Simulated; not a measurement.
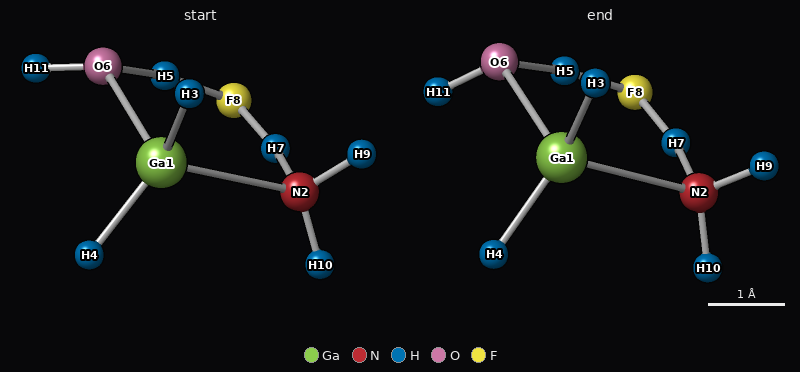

The structure of GaNH7OF before (left) and after (right) a constrained relaxation, at one scale.

A ball-and-stick model, seen from a free direction.

The reaction that was planned forms Ga1–O6, H5–F8, N2–H7 and breaks Ga1–N2, H5–O6, H7–F8 (atoms numbered from 1 in input order).

These are results of an electronic-structure code, RKS PBE0-D4/def2-SVP, not measurements. (held fixed: the distance between atoms 1 (Ga) and 6 (O), the distance between atoms 5 (H) and 8 (F), the distance between atoms 2 (N) and 7 (H), the distance between atoms 1 (Ga) and 2 (N), the distance between atoms 5 (H) and 6 (O), the distance between atoms 7 (H) and 8 (F), counting from 1; force threshold 0.04 eV/Å; at most 150 steps)

Summarise the run.

Answer. Over 4 geometry steps the energy falls by 2.44 kcal/mol. Largest force component left free by the constraints: 0.38 eV/Å at the start, 0.011 eV/Å at the end. H11 moves most after the best rigid fit: 0.31 Å. By element the largest moves are H 0.31 Å, F 0.12 Å, O 0.08 Å, Ga 0.07 Å, N 0.02 Å. Near-neighbour distances that change, for instance: Ga1–H4 1.549 → 1.563 Å, Ga1–H3 1.543 → 1.556 Å, O6–H11 0.956 → 0.964 Å, N2–H10 1.014 → 1.019 Å. Bond angles that change, for instance: Ga1–O6–H11 125.7° → 109.5°, H3–Ga1–H4 124.8° → 133.4°, N2–Ga1–H4 113.2° → 106.9°.

The PBE0-D4/def2-SVP run behind this (11 atoms in its input) needed 6 s of wall time on 8 threads of Intel Xeon Platinum 8375C. The command was `dft run in.yaml --threads 8 --pin off --events-out ev --progress --plain --max-ram 19148MiB`. The host was shared, and the program was a development build.
